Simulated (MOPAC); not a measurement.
**C2H6BFO (SMILES COB(C)F): PM7**

Aim: the adiabatic ionisation energy of C2H6BFO at PM7, from 2 runs. 

Program for the calculation: MOPAC 23.2.5.

8 further runs of the same task are left out: 1 that didn't finish, 7 set aside as unsound or not needed.

## (1) Starting point

C2H6BFO: 11 atoms, total charge 0, spin state singlet. As SMILES, `COB(C)F`. All atoms were displaced at random from a relaxed shape. The run starts from this shape.

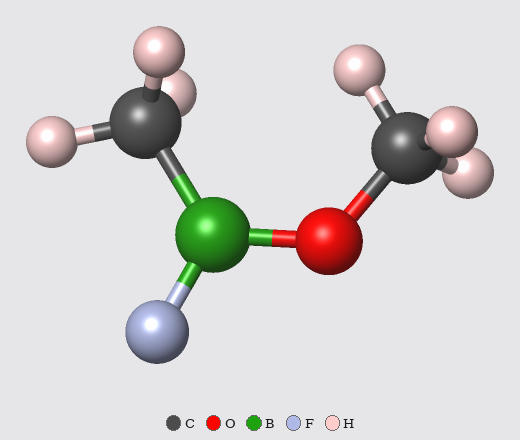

Viewed from a chosen angle; carbon dark grey, oxygen red, boron green, fluorine light blue, hydrogen pink.

## (2) A structure relaxation at PM7

calc.mop

```
PM7 CHARGE=0 CYCLES=300 PRECISE GNORM=0.02 EF BONDS DISP SINGLET AUX(PRECISION=9) THREADS=1
C2H6BFO charge 0
COB(C)F
C     -1.380053     0.714560     0.550800
O     -0.240744     1.217992    -0.135626
B      0.813869     0.474724    -0.532297
C      0.977130    -1.059521    -0.270548
F      1.773311     1.163561    -1.132875
H     -1.452132     1.216139     1.493838
H     -2.252720     0.918636    -0.038140
H     -1.281525    -0.380749     0.691944
H      0.962020    -1.298033     0.803001
H      1.947267    -1.395706    -0.671869
H      0.196567    -1.622047    -0.762070
```

Launch:

```sh
$ mopac calc.mop
```

calc.out:

```text
MOPAC v23.2.5
PM7 CALCULATION RESULTS

 *  PM7        - The PM7 Hamiltonian to be used
 *  SINGLET    - SPIN STATE DEFINED AS A SINGLET
 *
 *
 *
 *                 CHARGE ON SYSTEM = 0
 *
 *
 *
 *  PRECISE    - TIGHTER CRITERIA TO BE USED
 *  EF         - USE EF ROUTINE FOR MINIMUM SEARCH
 *  THREADS=1  - MULTI-THREADING NOT USED
 *  CYCLES=    - DO A MAXIMUM OF 300 STEPS
 *  GNORM      - EXIT WHEN GRADIENT NORM DROPS BELOW 0.020
 *  AUX        - OUTPUT AUXILIARY INFORMATION
 *  DISP       - PRINT DISPERSION AND HYDROGEN BOND ENERGIES
 *  BONDS      - FINAL BOND-ORDER MATRIX TO BE PRINTED
PM7 CHARGE=0 CYCLES=300 PRECISE GNORM=0.02 EF BONDS DISP SINGLET AUX(PRECISION=9) THREADS=1
 C2H6BFO charge 0
 COB(C)F
   ATOM   CHEMICAL          X               Y               Z
  NUMBER   SYMBOL      (ANGSTROMS)     (ANGSTROMS)     (ANGSTROMS)

     1       C         -1.38005300  *   0.71456000  *   0.55080000  *
     2       O         -0.24074400  *   1.21799200  *  -0.13562600  *
     3       B          0.81386900  *   0.47472400  *  -0.53229700  *
     4       C          0.97713000  *  -1.05952100  *  -0.27054800  *
     5       F          1.77331100  *   1.16356100  *  -1.13287500  *
     6       H         -1.45213200  *   1.21613900  *   1.49383800  *
     7       H         -2.25272000  *   0.91863600  *  -0.03814000  *
     8       H         -1.28152500  *  -0.38074900  *   0.69194400  *
     9       H          0.96202000  *  -1.29803300  *   0.80300100  *
    10       H          1.94726700  *  -1.39570600  *  -0.67186900  *
    11       H          0.19656700  *  -1.62204700  *  -0.76207000  *

          CARTESIAN COORDINATES

    NO.       ATOM           X           Y           Z

     1         C         -1.3801      0.7146      0.5508
     2         O         -0.2407      1.2180     -0.1356
     3         B          0.8139      0.4747     -0.5323
     4         C          0.9771     -1.0595     -0.2705
     5         F          1.7733      1.1636     -1.1329
     6         H         -1.4521      1.2161      1.4938
     7         H         -2.2527      0.9186     -0.0381
     8         H         -1.2815     -0.3807      0.6919
     9         H          0.9620     -1.2980      0.8030
    10         H          1.9473     -1.3957     -0.6719
    11         H          0.1966     -1.6220     -0.7621

           Empirical Formula: C2 H6 O B F  =    11 atoms

      MOLECULAR POINT GROUP   :   Cs

 SINGLET STATE CALCULATION

      RHF CALCULATION, NO. OF DOUBLY OCCUPIED LEVELS = 15

          Geometry optimization using EF

          DIAGONAL MATRIX USED AS START HESSIAN

 CYCLE:     1 TIME:   0.004 TIME LEFT:  2.00D  GRAD.:    74.028 HEAT: -166.2482
 CYCLE:     2 TIME:   0.008 TIME LEFT:  2.00D  GRAD.:    51.214 HEAT: -167.6656
 CYCLE:     3 TIME:   0.004 TIME LEFT:  2.00D  GRAD.:    21.785 HEAT: -168.4641
 CYCLE:     4 TIME:   0.008 TIME LEFT:  2.00D  GRAD.:    12.511 HEAT: -168.6630
 CYCLE:     5 TIME:   0.004 TIME LEFT:  2.00D  GRAD.:     8.394 HEAT: -168.7630
 CYCLE:     6 TIME:   0.000 TIME LEFT:  2.00D  GRAD.:    13.476 HEAT: -168.7696
 CYCLE:     7 TIME:   0.004 TIME LEFT:  2.00D  GRAD.:     8.982 HEAT: -168.8395
 CYCLE:     8 TIME:   0.004 TIME LEFT:  2.00D  GRAD.:     5.817 HEAT: -168.8703
 CYCLE:     9 TIME:   0.008 TIME LEFT:  2.00D  GRAD.:     3.578 HEAT: -168.8869
 CYCLE:    10 TIME:   0.000 TIME LEFT:  2.00D  GRAD.:     3.011 HEAT: -168.8979
 CYCLE:    11 TIME:   0.008 TIME LEFT:  2.00D  GRAD.:     1.882 HEAT: -168.9043
 CYCLE:    12 TIME:   0.000 TIME LEFT:  2.00D  GRAD.:     2.922 HEAT: -168.9051
 CYCLE:    13 TIME:   0.008 TIME LEFT:  2.00D  GRAD.:     1.516 HEAT: -168.9087
 CYCLE:    14 TIME:   0.000 TIME LEFT:  2.00D  GRAD.:     1.073 HEAT: -168.9107
 CYCLE:    15 TIME:   0.004 TIME LEFT:  2.00D  GRAD.:     1.131 HEAT: -168.9137
 CYCLE:    16 TIME:   0.004 TIME LEFT:  2.00D  GRAD.:     1.334 HEAT: -168.9174
 CYCLE:    17 TIME:   0.004 TIME LEFT:  2.00D  GRAD.:     1.093 HEAT: -168.9193
 CYCLE:    18 TIME:   0.004 TIME LEFT:  2.00D  GRAD.:     0.851 HEAT: -168.9211
 CYCLE:    19 TIME:   0.000 TIME LEFT:  2.00D  GRAD.:     0.736 HEAT: -168.9224
 CYCLE:    20 TIME:   0.008 TIME LEFT:  2.00D  GRAD.:     0.632 HEAT: -168.9234
 CYCLE:    21 TIME:   0.000 TIME LEFT:  2.00D  GRAD.:     0.556 HEAT: -168.9242
 CYCLE:    22 TIME:   0.004 TIME LEFT:  2.00D  GRAD.:     0.454 HEAT: -168.9249
 CYCLE:    23 TIME:   0.004 TIME LEFT:  2.00D  GRAD.:     0.380 HEAT: -168.9255
 CYCLE:    24 TIME:   0.004 TIME LEFT:  2.00D  GRAD.:     0.227 HEAT: -168.9257
 CYCLE:    25 TIME:   0.004 TIME LEFT:  2.00D  GRAD.:     0.118 HEAT: -168.9258
 CYCLE:    26 TIME:   0.000 TIME LEFT:  2.00D  GRAD.:     0.091 HEAT: -168.9258
 CYCLE:    27 TIME:   0.004 TIME LEFT:  2.00D  GRAD.:     0.095 HEAT: -168.9259
 CYCLE:    28 TIME:   0.004 TIME LEFT:  2.00D  GRAD.:     0.109 HEAT: -168.9259
 CYCLE:    29 TIME:   0.004 TIME LEFT:  2.00D  GRAD.:     0.122 HEAT: -168.9259
 CYCLE:    30 TIME:   0.000 TIME LEFT:  2.00D  GRAD.:     0.113 HEAT: -168.9259
 CYCLE:    31 TIME:   0.004 TIME LEFT:  2.00D  GRAD.:     0.091 HEAT: -168.9260
 CYCLE:    32 TIME:   0.004 TIME LEFT:  2.00D  GRAD.:     0.068 HEAT: -168.9260
 CYCLE:    33 TIME:   0.004 TIME LEFT:  2.00D  GRAD.:     0.057 HEAT: -168.9260
 CYCLE:    34 TIME:   0.004 TIME LEFT:  2.00D  GRAD.:     0.041 HEAT: -168.9260
 CYCLE:    35 TIME:   0.004 TIME LEFT:  2.00D  GRAD.:     0.039 HEAT: -168.9260
 CYCLE:    36 TIME:   0.000 TIME LEFT:  2.00D  GRAD.:     0.035 HEAT: -168.9260
 CYCLE:    37 TIME:   0.004 TIME LEFT:  2.00D  GRAD.:     0.032 HEAT: -168.9260
 CYCLE:    38 TIME:   0.008 TIME LEFT:  2.00D  GRAD.:     0.038 HEAT: -168.9260
 CYCLE:    39 TIME:   0.004 TIME LEFT:  2.00D  GRAD.:     0.055 HEAT: -168.9260
 CYCLE:    40 TIME:   0.004 TIME LEFT:  2.00D  GRAD.:     0.773 HEAT: -168.9244
 CYCLE:    41 TIME:   0.004 TIME LEFT:  2.00D  GRAD.:     0.104 HEAT: -168.9261
 CYCLE:    42 TIME:   0.004 TIME LEFT:  2.00D  GRAD.:     0.100 HEAT: -168.9261
 CYCLE:    43 TIME:   0.008 TIME LEFT:  2.00D  GRAD.:     0.176 HEAT: -168.9261
 CYCLE:    44 TIME:   0.004 TIME LEFT:  2.00D  GRAD.:     0.068 HEAT: -168.9261
 CYCLE:    45 TIME:   0.004 TIME LEFT:  2.00D  GRAD.:     0.116 HEAT: -168.9262
 CYCLE:    46 TIME:   0.004 TIME LEFT:  2.00D  GRAD.:     0.806 HEAT: -168.9279
 CYCLE:    47 TIME:   0.008 TIME LEFT:  2.00D  GRAD.:     3.434 HEAT: -168.9241
 CYCLE:    48 TIME:   0.004 TIME LEFT:  2.00D  GRAD.:     0.657 HEAT: -168.9321
 CYCLE:    49 TIME:   0.004 TIME LEFT:  2.00D  GRAD.:     0.684 HEAT: -168.9370
 CYCLE:    50 TIME:   0.004 TIME LEFT:  2.00D  GRAD.:     2.915 HEAT: -168.9457
 CYCLE:    51 TIME:   0.004 TIME LEFT:  2.00D  GRAD.:     2.416 HEAT: -168.9509
 CYCLE:    52 TIME:   0.008 TIME LEFT:  2.00D  GRAD.:     2.610 HEAT: -168.9541
 CYCLE:    53 TIME:   0.004 TIME LEFT:  2.00D  GRAD.:     5.738 HEAT: -168.9582
 CYCLE:    54 TIME:   0.004 TIME LEFT:  2.00D  GRAD.:     3.295 HEAT: -168.9596
 CYCLE:    55 TIME:   0.004 TIME LEFT:  2.00D  GRAD.:     3.994 HEAT: -168.9615
 CYCLE:    56 TIME:   0.004 TIME LEFT:  2.00D  GRAD.:     2.129 HEAT: -168.9772
 CYCLE:    57 TIME:   0.004 TIME LEFT:  2.00D  GRAD.:     2.474 HEAT: -168.9826
 CYCLE:    58 TIME:   0.004 TIME LEFT:  2.00D  GRAD.:     3.478 HEAT: -169.0044
 CYCLE:    59 TIME:   0.004 TIME LEFT:  2.00D  GRAD.:     4.048 HEAT: -169.0290
 CYCLE:    60 TIME:   0.012 TIME LEFT:  2.00D  GRAD.:     2.214 HEAT: -169.0399
 CYCLE:    61 TIME:   0.004 TIME LEFT:  2.00D  GRAD.:     1.329 HEAT: -169.0464
 CYCLE:    62 TIME:   0.004 TIME LEFT:  2.00D  GRAD.:     2.135 HEAT: -169.0758
 CYCLE:    63 TIME:   0.008 TIME LEFT:  2.00D  GRAD.:     4.764 HEAT: -169.0952
 CYCLE:    64 TIME:   0.004 TIME LEFT:  2.00D  GRAD.:     6.252 HEAT: -169.1270
 CYCLE:    65 TIME:   0.004 TIME LEFT:  2.00D  GRAD.:     3.201 HEAT: -169.1469
 CYCLE:    66 TIME:   0.004 TIME LEFT:  2.00D  GRAD.:     0.802 HEAT: -169.1558
 CYCLE:    67 TIME:   0.004 TIME LEFT:  2.00D  GRAD.:     2.762 HEAT: -169.1815
 CYCLE:    68 TIME:   0.004 TIME LEFT:  2.00D  GRAD.:     4.143 HEAT: -169.1971
 CYCLE:    69 TIME:   0.004 TIME LEFT:  2.00D  GRAD.:     3.740 HEAT: -169.2234
 CYCLE:    70 TIME:   0.004 TIME LEFT:  2.00D  GRAD.:     1.804 HEAT: -169.2585
 CYCLE:    71 TIME:   0.008 TIME LEFT:  2.00D  GRAD.:     3.429 HEAT: -169.2681
 CYCLE:    72 TIME:   0.000 TIME LEFT:  2.00D  GRAD.:     2.892 HEAT: -169.2804
 CYCLE:    73 TIME:   0.008 TIME LEFT:  2.00D  GRAD.:     3.723 HEAT: -169.2858
 CYCLE:    74 TIME:   0.000 TIME LEFT:  2.00D  GRAD.:     1.229 HEAT: -169.2983
 CYCLE:    75 TIME:   0.004 TIME LEFT:  2.00D  GRAD.:     2.121 HEAT: -169.3020
 CYCLE:    76 TIME:   0.004 TIME LEFT:  2.00D  GRAD.:     1.997 HEAT: -169.3067
 CYCLE:    77 TIME:   0.004 TIME LEFT:  2.00D  GRAD.:     3.079 HEAT: -169.3074
 CYCLE:    78 TIME:   0.004 TIME LEFT:  2.00D  GRAD.:     1.137 HEAT: -169.3112
 CYCLE:    79 TIME:   0.004 TIME LEFT:  2.00D  GRAD.:     0.435 HEAT: -169.3134
 CYCLE:    80 TIME:   0.004 TIME LEFT:  2.00D  GRAD.:     0.771 HEAT: -169.3143
 CYCLE:    81 TIME:   0.004 TIME LEFT:  2.00D  GRAD.:     0.455 HEAT: -169.3148
 CYCLE:    82 TIME:   0.000 TIME LEFT:  2.00D  GRAD.:     0.386 HEAT: -169.3154
 CYCLE:    83 TIME:   0.004 TIME LEFT:  2.00D  GRAD.:     0.238 HEAT: -169.3155
 CYCLE:    84 TIME:   0.004 TIME LEFT:  2.00D  GRAD.:     0.205 HEAT: -169.3155
 CYCLE:    85 TIME:   0.004 TIME LEFT:  2.00D  GRAD.:     0.110 HEAT: -169.3156
 CYCLE:    86 TIME:   0.004 TIME LEFT:  2.00D  GRAD.:     0.088 HEAT: -169.3156
 CYCLE:    87 TIME:   0.000 TIME LEFT:  2.00D  GRAD.:     0.065 HEAT: -169.3157
 CYCLE:    88 TIME:   0.004 TIME LEFT:  2.00D  GRAD.:     0.049 HEAT: -169.3157
 CYCLE:    89 TIME:   0.008 TIME LEFT:  2.00D  GRAD.:     0.068 HEAT: -169.3157
 CYCLE:    90 TIME:   0.004 TIME LEFT:  2.00D  GRAD.:     0.059 HEAT: -169.3157
 CYCLE:    91 TIME:   0.004 TIME LEFT:  2.00D  GRAD.:     0.248 HEAT: -169.3156
 CYCLE:    92 TIME:   0.008 TIME LEFT:  2.00D  GRAD.:     0.055 HEAT: -169.3157
 CYCLE:    93 TIME:   0.004 TIME LEFT:  2.00D  GRAD.:     0.042 HEAT: -169.3157
 CYCLE:    94 TIME:   0.008 TIME LEFT:  2.00D  GRAD.:     0.044 HEAT: -169.3157
 CYCLE:    95 TIME:   0.004 TIME LEFT:  2.00D  GRAD.:     0.117 HEAT: -169.3157
 CYCLE:    96 TIME:   0.004 TIME LEFT:  2.00D  GRAD.:     0.468 HEAT: -169.3158
 CYCLE:    97 TIME:   0.008 TIME LEFT:  2.00D  GRAD.:     0.313 HEAT: -169.3160
 CYCLE:    98 TIME:   0.004 TIME LEFT:  2.00D  GRAD.:     0.312 HEAT: -169.3165
 CYCLE:    99 TIME:   0.004 TIME LEFT:  2.00D  GRAD.:     0.881 HEAT: -169.3167
 CYCLE:   100 TIME:   0.008 TIME LEFT:  2.00D  GRAD.:     0.354 HEAT: -169.3173
 CYCLE:   101 TIME:   0.004 TIME LEFT:  2.00D  GRAD.:     0.273 HEAT: -169.3176
 CYCLE:   102 TIME:   0.004 TIME LEFT:  2.00D  GRAD.:     1.420 HEAT: -169.3164
 CYCLE:   103 TIME:   0.008 TIME LEFT:  2.00D  GRAD.:     0.854 HEAT: -169.3172
 CYCLE:   104 TIME:   0.004 TIME LEFT:  2.00D  GRAD.:     0.094 HEAT: -169.3177
 CYCLE:   105 TIME:   0.008 TIME LEFT:  2.00D  GRAD.:     0.068 HEAT: -169.3177
 CYCLE:   106 TIME:   0.020 TIME LEFT:  2.00D  GRAD.:     1.074 HEAT: -169.3171
 CYCLE:   107 TIME:   0.004 TIME LEFT:  2.00D  GRAD.:     0.010 HEAT: -169.3177

     GRADIENT =  0.01016 IS LESS THAN CUTOFF =  0.02000

 -------------------------------------------------------------------------------
 PM7 CHARGE=0 CYCLES=300 PRECISE GNORM=0.02 EF BONDS DISP SINGLET AUX(PRECISION=9) THREADS=1
 C2H6BFO charge 0
 COB(C)F

     GEOMETRY OPTIMISED USING EIGENVECTOR FOLLOWING (EF).
     SCF FIELD WAS ACHIEVED

                              PM7 CALCULATION

          FINAL HEAT OF FORMATION =       -169.31774 KCAL/MOL =    -708.42541 KJ/MOL

          TOTAL ENERGY            =     -26456.28195 KCAL/MOL = ELECTRONIC ENERGY + CORE-CORE REPULSION
          ENERGY OF ATOMS         =      26287.43360 KCAL/MOL
                              SUM =       -168.84835 KCAL/MOL
          DISPERSION ENERGY       =         -0.46939 KCAL/MOL
                              SUM =       -169.31774 KCAL/MOL = FINAL HEAT OF FORMATION

          TOTAL ENERGY            =      -1147.25297 EV
          ELECTRONIC ENERGY       =      -3330.50972 EV
          CORE-CORE REPULSION     =       2183.25675 EV
          COSMO AREA              =        114.02 SQUARE ANGSTROMS
          COSMO VOLUME            =         99.40 CUBIC ANGSTROMS

          GRADIENT NORM           =          0.01016          =       0.00306 PER ATOM
          IONIZATION POTENTIAL    =         11.087070 EV
          HOMO LUMO ENERGIES (EV) =        -11.087 -0.020
          NO. OF FILLED LEVELS    =         15
          MOLECULAR WEIGHT        =         75.8772         POINT GROUP:  Cs

          MOLECULAR DIMENSIONS (Angstroms)

            Atom       Atom       Distance
            H    10    H     7     5.16018
            F     5    H    11     3.25040
            H     8    H     9     1.76503

          SCF CALCULATIONS        =        128

          WALL-CLOCK TIME         =      0.484 SECONDS
          COMPUTATION TIME        =      0.386 SECONDS

   ATOM   CHEMICAL          X               Y               Z
  NUMBER   SYMBOL      (ANGSTROMS)     (ANGSTROMS)     (ANGSTROMS)

     1       C         -1.37574048  *   0.67710294  *   0.48743881  *
     2       O         -0.30968547  *   1.24564969  *  -0.22750585  *
     3       B          0.81989297  *   0.47344318  *  -0.52685387  *
     4       C          1.05024718  *  -1.05057465  *  -0.13078504  *
     5       F          1.72276910  *   1.16436105  *  -1.20208139  *
     6       H         -1.05497180  *   0.35010424  *   1.48385432  *
     7       H         -2.09946972  *   1.50241444  *   0.57808383  *
     8       H         -1.82510495  *  -0.15466088  *  -0.06846414  *
     9       H          1.04330517  *  -1.16506541  *   0.95761644  *
    10       H          2.00766557  *  -1.42823720  *  -0.50365813  *
    11       H          0.25514159  *  -1.67736710  *  -0.54576352  *

                             CARTESIAN COORDINATES

   1    C       -1.375740477     0.677102941     0.487438815
   2    O       -0.309685473     1.245649686    -0.227505848
   3    B        0.819892967     0.473443184    -0.526853868
   4    C        1.050247183    -1.050574650    -0.130785036
   5    F        1.722769101     1.164361050    -1.202081388
   6    H       -1.054971802     0.350104242     1.483854315
   7    H       -2.099469719     1.502414440     0.578083833
   8    H       -1.825104947    -0.154660876    -0.068464143
   9    H        1.043305175    -1.165065411     0.957616445
  10    H        2.007665568    -1.428237196    -0.503658133
  11    H        0.255141595    -1.677367097    -0.545763519

           Empirical Formula: C2 H6 O B F  =    11 atoms

      MOLECULAR POINT GROUP   :   Cs

                  EIGENVALUES
 -39.71776 -29.66270 -24.81611 -24.06384 -17.66487 -16.08176 -15.95823 -15.63326
 -14.93463 -14.47410 -13.67412 -13.44077 -12.63814 -11.22684 -11.08707  -0.02009
   1.89560   2.77728   3.53929   4.92761   5.25084   5.36902   5.73531   5.83180
   5.94794   7.01267

              NET ATOMIC CHARGES AND DIPOLE CONTRIBUTIONS

  ATOM NO.   TYPE          CHARGE      No. of ELECS.   s-Pop       p-Pop
    1          C          -0.152760        4.1528     1.07950     3.07326
    2          O          -0.401726        6.4017     1.81130     4.59043
    3          B           0.520731        2.4793     0.72426     1.75501
    4          C          -0.552833        4.5528     1.05513     3.49770
    5          F          -0.270106        7.2701     1.94447     5.32563
    6          H           0.124255        0.8757     0.87574
    7          H           0.143158        0.8568     0.85684
    8          H           0.124308        0.8757     0.87569
    9          H           0.153600        0.8464     0.84640
   10          H           0.158379        0.8416     0.84162
   11          H           0.152993        0.8470     0.84701
 DIPOLE           X         Y         Z       TOTAL
 POINT-CHG.    -2.045    -2.466     1.835     3.692
 HYBRID         0.185     0.340    -0.203     0.437
 SUM           -1.860    -2.127     1.632     3.263

          ATOMIC ORBITAL ELECTRON POPULATIONS

     Atom    s        px        py        pz
    1  C   1.07950   0.92475   1.10261   1.04590
    2  O   1.81130   1.37955   1.56754   1.64334
    3  B   0.72426   0.56821   0.75164   0.43516
    4  C   1.05513   1.17597   1.15908   1.16265
    5  F   1.94447   1.71648   1.82519   1.78396
    6  H   0.87574
    7  H   0.85684
    8  H   0.87569
    9  H   0.84640
   10  H   0.84162
   11  H   0.84701

          BONDING CONTRIBUTION OF EACH M.O.

  0.2822  1.2004  1.8481  1.8851  1.6783  1.3902  1.3621  1.0542  0.8560  0.9410
  1.7963  1.8865  1.7097  1.0413  1.3340 -1.2063 -1.8380 -1.7461 -1.9544 -1.8212
 -1.9885 -1.9466 -1.9493 -1.9607 -1.9586 -1.8954

            (VALENCIES)   BOND ORDERS

     1  C     (3.883)     6  H 0.973     8  H 0.973     7  H 0.968     2  O 0.946     5  F 0.012

     2  O     (2.208)     3  B 1.186     1  C 0.946     5  F 0.038     4  C 0.014

     3  B     (3.284)     2  O 1.186     5  F 1.030     4  C 1.012     9  H 0.013    11  H 0.013     7  H 0.011

     4  C     (3.914)     3  B 1.012    10  H 0.963    11  H 0.955     9  H 0.954     5  F 0.014     2  O 0.014

     5  F     (1.100)     3  B 1.030     2  O 0.038     4  C 0.014     1  C 0.012

     6  H     (0.985)     1  C 0.973

     7  H     (0.980)     1  C 0.968     3  B 0.011

     8  H     (0.985)     1  C 0.973

     9  H     (0.976)     4  C 0.954     3  B 0.013

    10  H     (0.975)     4  C 0.963

    11  H     (0.977)     4  C 0.955     3  B 0.013

 *                    *
 * JOB ENDED NORMALLY *
 *                    *

 TOTAL JOB TIME:             0.49 SECONDS

 == MOPAC DONE ==
```

Run time: 0.52 s. Hardware: 1 thread of Intel Xeon Platinum 8259CL at 2.50GHz (Skylake/Cascade Lake), shared host.

Steps, from the record of the run:

```tsv
step	energy from the first frame kept (eV)	largest force (eV/Å)
0	0.0000	2.2391
5	-0.1093	0.3487
10	-0.1152	0.0378
15	-0.1157	0.0316
20	-0.1160	0.0119
25	-0.1161	0.0021
30	-0.1161	0.0021
35	-0.1161	0.0010
40	-0.1161	0.0021
45	-0.1162	0.0184
50	-0.1172	0.0576
55	-0.1183	0.0527
60	-0.1213	0.0390
65	-0.1261	0.0150
70	-0.1310	0.0889
75	-0.1326	0.0457
80	-0.1330	0.0111
85	-0.1330	0.0023
90	-0.1330	0.0061
95	-0.1330	0.0111
100	-0.1331	0.0066
105	-0.1331	0.0214
106	-0.1331	0.0002
```

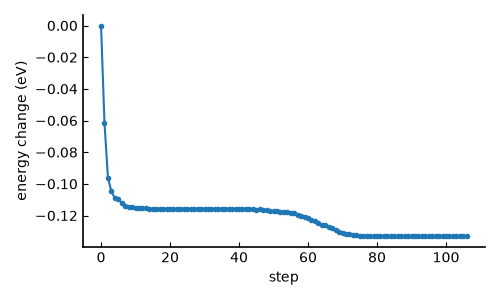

Energy along the run.

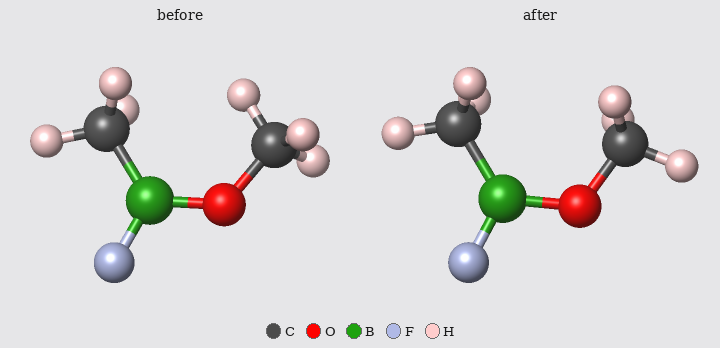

Before and after, at one scale.

After the run. Bond lengths: C1–O2 1.404 Å, O2–B3 1.401 Å, B3–C4 1.591 Å, B3–F5 1.322 Å, C1–H6 1.097 Å, C1–H7 1.101 Å, C1–H8 1.097 Å, C4–H9 1.094 Å, C4–H10 1.095 Å, C4–H11 1.094 Å. Some angles: C1–O2–B3 119.9°, O2–B3–C4 126.3°, O2–B3–F5 111.8°, C4–B3–F5 121.9°, O2–C1–H6 111.2°, O2–C1–H7 103.7°, O2–C1–H8 111.1°, B3–C4–H9 110.3°, B3–C4–H10 111.9°, B3–C4–H11 110.4°.

(Part 1 of 2 ends here.)
